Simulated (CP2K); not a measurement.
**SnH2O2 (SMILES [OH][Sn][OH]): PM3**

What is the vertical electron affinity of SnH2O2 at PM3? 

Program for the calculation: CP2K 2026.2.

1 further run of the same task is left out (it didn't finish).

## Step 1: The structure to begin with

The species is SnH2O2 (5 atoms), meant as a singlet with charge 0. SMILES: `[OH][Sn][OH]`. The coordinates come from a PBE0-D4/def2-TZVP relaxation. This is one conformer, not always the lowest.

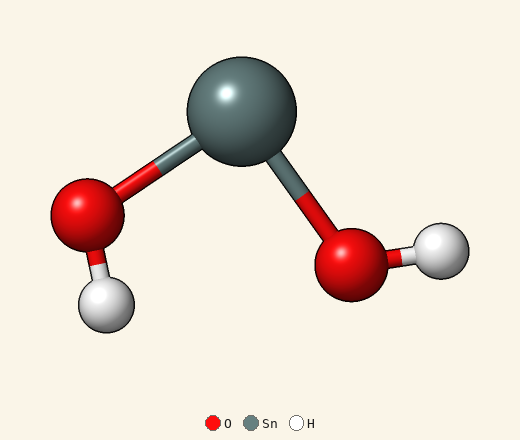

Viewed from a chosen angle; oxygen red, tin teal, hydrogen white.

## Step 2: Energy and gradient at PM3

The input, calc.inp:

```
&GLOBAL
  PROJECT_NAME calc
  RUN_TYPE ENERGY_FORCE
  PRINT_LEVEL MEDIUM
&END GLOBAL

&FORCE_EVAL
  METHOD QS
  &DFT
    CHARGE 0
    MULTIPLICITY 1
    &QS
      METHOD PM3
      EPS_DEFAULT 1.0E-10
      &SE
        &COULOMB
          CUTOFF [angstrom] 50
          RC_RANGE [angstrom] 0
        &END COULOMB
        &EXCHANGE
          CUTOFF [angstrom] 50
          RC_RANGE [angstrom] 0
        &END EXCHANGE
      &END SE
    &END QS
    &POISSON
      PERIODIC NONE
      POISSON_SOLVER ANALYTIC
    &END POISSON
    &SCF
      SCF_GUESS ATOMIC
      EPS_SCF 1.0E-06
      MAX_SCF 100
      ADDED_MOS 8
      &DIAGONALIZATION
        ALGORITHM STANDARD
      &END DIAGONALIZATION
      &MIXING
        METHOD DIRECT_P_MIXING
        ALPHA 0.4
      &END MIXING
    &END SCF
    &PRINT
      &MOMENTS
        PERIODIC F
        REFERENCE COM
        MAX_MOMENT 1
      &END MOMENTS
      &MO ON
        ENERGIES T
        OCCUPATION_NUMBERS T
        NDIGITS 6
        &EACH
          QS_SCF 0
        &END EACH
        ADD_LAST NUMERIC
      &END MO
      &HIRSHFELD OFF
      &END HIRSHFELD
    &END PRINT
  &END DFT
  &SUBSYS
    &CELL
      ABC [angstrom] 19.5 17.6 17.6
      PERIODIC NONE
    &END CELL
    &COORD
      SCALED T
      O    0.45822564   0.51717045   0.46599148
      Sn   0.50082051   0.45343750   0.54637216
      O    0.58879487   0.50723295   0.53700852
      H    0.41120513   0.50675000   0.45362784
      H    0.58702051   0.54656250   0.49897443
    &END COORD
  &END SUBSYS
  &PRINT
    &FORCES ON
    &END FORCES
  &END PRINT
&END FORCE_EVAL
```

The run is started by

```sh
OMP_NUM_THREADS=1 cp2k.psmp -i calc.inp > calc.out 2>&1
```

What it wrote:

```text
CP2K| version string:                                       CP2K version 2026.2
[...]
 GLOBAL| Method name                                                        CP2K
[...]
 GLOBAL| Run type                                                   ENERGY_FORCE
[...]
 *** WARNING in qs_environment.F:2210 :: More added MOs requested than     ***
 *** available. The full set of unoccupied MOs will be used. Use           ***
 *** 'ADDED_MOS -1' to always use all available MOs and to get rid of this ***
[...]
                             - Atoms:                                          5
[...]
                             - Spherical basis functions:                     14
[...]
 Number of electrons:                                                         18
[...]
     1 P_Mix/Diag. 0.40E+00    0.0     0.84629898       -22.4479766780 -2.24E+01
[...]
    17 DIIS/Diag.  0.17E-06    0.0     0.00000023       -25.7521923166 -2.33E-12
  *** SCF run converged in    17 steps ***
  Core-core repulsion energy [eV]:                            721.65828193543950
  Core Hamiltonian energy [eV]:                             -1174.91850116787418
  Two-electron integral energy [eV]:                         -494.98514208236048
  Electronic energy [eV]:                                   -1422.41107220905428
  Total energy [eV]:                                         -700.75279027361478
  Atomic reference energy [eV]:                               696.53387979770037
  Heat of formation [kcal/mol]:                               -97.29039453662449
[...]
 SE_DIPOLE| Moment [Debye]          2.12212679       1.27199123      -0.29849862
 SE_DIPOLE| Derivative [a.u.]       0.00000000       0.00000000       0.00000000
 ENERGY| Total FORCE_EVAL ( QS ) energy [hartree]            -25.752192316554389
 FORCES| Atomic forces [hartree/bohr]
 FORCES|   Atom     x               y               z               |f|
 FORCES|      1 -1.68256285E-02 -1.55513585E-02  7.52342566E-03   2.41153159E-02
 FORCES|      2  2.62039901E-03  4.13551632E-03 -2.79414699E-03   5.63704210E-03
 FORCES|      3 -1.64697664E-02  1.33023332E-02 -1.95944353E-02   2.88469612E-02
 FORCES|      4  1.86435742E-02  8.69798941E-03 -2.69878413E-04   2.05745161E-02
 FORCES|      5  1.20314217E-02 -1.05844804E-02  1.51350350E-02   2.20421328E-02
 FORCES| Sum    -2.49800181E-16  1.80411242E-16 -5.55111512E-17
 FORCES| Total atomic force                                       3.13097164E-16
[...]
```

Wall time 0.26 s (1 thread of Arm Neoverse V1, shared host).

## Step 3: The doublet anion at the same level

The input, mol.inp:

```
&GLOBAL
 PROJECT_NAME mol
 RUN_TYPE ENERGY_FORCE
 PRINT_LEVEL MEDIUM
&END GLOBAL
&FORCE_EVAL
 METHOD Quickstep
 &DFT
  CHARGE -1
  MULTIPLICITY 2
  LSD T
  &QS
   METHOD PM3
   EPS_DEFAULT 1.0E-10
   &SE
    &COULOMB
     CUTOFF [angstrom] 50
     RC_RANGE [angstrom] 0
    &END COULOMB
    &EXCHANGE
     CUTOFF [angstrom] 50
     RC_RANGE [angstrom] 0
    &END EXCHANGE
   &END SE
  &END QS
  &POISSON
   PERIODIC NONE
   POISSON_SOLVER ANALYTIC
  &END POISSON
  &SCF
   SCF_GUESS ATOMIC
   EPS_SCF 1.0E-06
   MAX_SCF 100
   ADDED_MOS 4
   &DIAGONALIZATION
    ALGORITHM STANDARD
   &END DIAGONALIZATION
   &MIXING
    METHOD DIRECT_P_MIXING
    ALPHA 0.4
   &END MIXING
  &END SCF
  &PRINT
   &MOMENTS
    PERIODIC F
    REFERENCE COM
    MAX_MOMENT 1
   &END MOMENTS
   &MO ON
    ENERGIES T
    OCCUPATION_NUMBERS T
    NDIGITS 6
    &EACH
     QS_SCF 0
    &END EACH
    ADD_LAST NUMERIC
   &END MO
   &HIRSHFELD OFF
   &END HIRSHFELD
  &END PRINT
 &END DFT
 &SUBSYS
  &CELL
   ABC [angstrom] 19.5 17.6 17.6
   PERIODIC NONE
  &END CELL
  &COORD
   SCALED T
   O    0.45822564   0.51717045   0.46599148
   Sn   0.50082051   0.45343750   0.54637216
   O    0.58879487   0.50723295   0.53700852
   H    0.41120513   0.50675000   0.45362784
   H    0.58702051   0.54656250   0.49897443
  &END COORD
 &END SUBSYS
 &PRINT
  &FORCES ON
  &END FORCES
 &END PRINT
&END FORCE_EVAL
```

The run is started by

```sh
OMP_NUM_THREADS=1 cp2k.psmp -i mol.inp -o mol.out
```

What it wrote:

```text
CP2K| version string:                                       CP2K version 2026.2
[...]
 GLOBAL| Method name                                                        CP2K
[...]
 GLOBAL| Run type                                                   ENERGY_FORCE
[...]
                             - Atoms:                                          5
[...]
                             - Spherical basis functions:                     14
[...]
 Number of electrons:                                                         10
[...]
     1 P_Mix/Diag. 0.40E+00    0.0     0.39119186       -22.7583389270 -2.28E+01
[...]
    16 DIIS/Diag.  0.40E-06    0.0     0.00000080       -25.7958952509 -2.76E-11
  *** SCF run converged in    16 steps ***
  Core-core repulsion energy [eV]:                            721.65828193543950
  Core Hamiltonian energy [eV]:                             -1189.44758027243688
  Two-electron integral energy [eV]:                         -468.30541851830168
  Electronic energy [eV]:                                   -1423.60028953158780
  Total energy [eV]:                                         -701.94200759614819
  Atomic reference energy [eV]:                               696.53387979770037
  Heat of formation [kcal/mol]:                              -124.71439965822806
[...]
 SE_DIPOLE| Moment [Debye]          1.30777866      -0.37821595       0.91538145
 SE_DIPOLE| Derivative [a.u.]       0.00000000       0.00000000       0.00000000
 ENERGY| Total FORCE_EVAL ( QS ) energy [hartree]            -25.795895250916843
 FORCES| Atomic forces [hartree/bohr]
 FORCES|   Atom     x               y               z               |f|
 FORCES|      1 -2.71451101E-02  6.71095754E-03 -1.79189723E-02   3.32111957E-02
 FORCES|      2 -1.30309189E-02 -2.08083711E-02  1.41302564E-02   2.83276773E-02
 FORCES|      3  1.75328104E-02  2.58754622E-02 -1.70053300E-02   3.55825832E-02
 FORCES|      4  1.94264320E-02  2.73189300E-03  5.70060716E-03   2.04290583E-02
 FORCES|      5  3.21678658E-03 -1.45099416E-02  1.50934387E-02   2.11824931E-02
 FORCES| Sum     2.77555756E-17 -1.38777878E-16  1.94289029E-16
 FORCES| Total atomic force                                       2.40370336E-16
[...]
```

Run time: 0.28 s. Hardware: 1 thread of Arm Neoverse V1, shared host.

## Step 4: Results

Level: PM3.

| quantity | value |
| --- | --- |
| singlet SnH2O2: total energy | -25.75219 Eh |
| singlet SnH2O2: dipole moment | 2.49 D |
| singlet SnH2O2: HOMO energy | -9.30 eV |
| singlet SnH2O2: LUMO energy | -0.92 eV |
| singlet SnH2O2: HOMO–LUMO gap | 8.37 eV |
| singlet SnH2O2: heat of formation at this unrelaxed shape | -97.3 kcal/mol |
| singlet SnH2O2: largest force on an atom | 1.483 eV/Å |
| doublet anion: total energy | -25.79590 Eh |
| doublet anion: HOMO energy (highest over α and β) | -1.48 eV |
| doublet anion: LUMO energy (lowest over α and β) | 4.31 eV |
| doublet anion: heat of formation at this unrelaxed shape | -124.7 kcal/mol |
| doublet anion: largest force on an atom | 1.830 eV/Å |
| vertical electron affinity (to the doublet anion) | 1.189 eV |

In words: At fixed nuclei the extra electron is bound by 1.19 eV (115 kJ/mol). The largest force (singlet SnH2O2) is 1.48 eV/Å: the shape isn't a stationary point for this species at this level. A minimal valence basis can't be trusted even for the sign of an electron affinity.
